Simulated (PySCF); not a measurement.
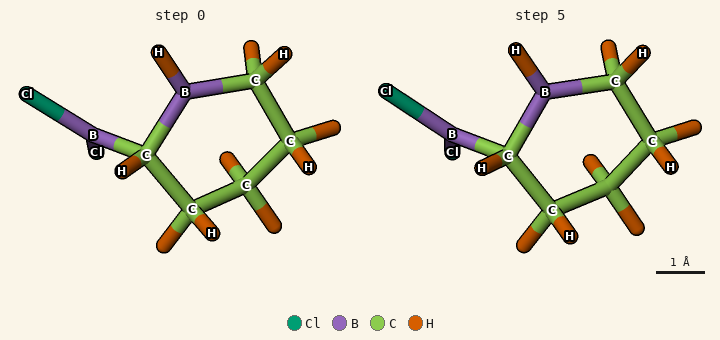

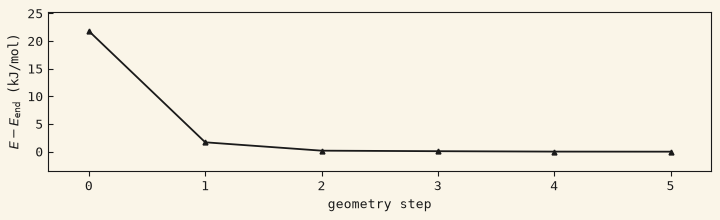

First and last geometry of a relaxation of C$_{5}$H$_{10}$B$_{2}$Cl$_{2}$, with the history of the run. A stick model, seen at a tilt.

The start comes from GFN2-xTB. Its atoms were then displaced at random by about 0.01 Å.

The calculation used PBE0-D3(BJ)/def2-SVP geometry optimisation, gas phase (PySCF 2.14.0, density-fitted response routines). 

Question: Read the history and describe the run.

Answer: It converged. Over 5 geometry steps the energy falls by 21.8 kJ/mol. A Cl atom moves most after the best rigid fit: 0.12 Å. Largest moves by element: Cl 0.12 Å, H 0.10 Å, C 0.06 Å, B 0.06 Å. Near-neighbour distances that change, for instance: B–H 1.161 → 1.211 Å, B–Cl 1.717 → 1.758 Å, C–H 1.068 → 1.110 Å, C–C 1.571 → 1.538 Å. Among the angles between lasting bonds that change: B–C–H 108.2° → 102.3°, B–C–H 106.7° → 100.9°, C–C–H 108.5° → 112.9°. Cost: 3.1 min on 1 thread of Arm Neoverse N1, with other jobs on the host.
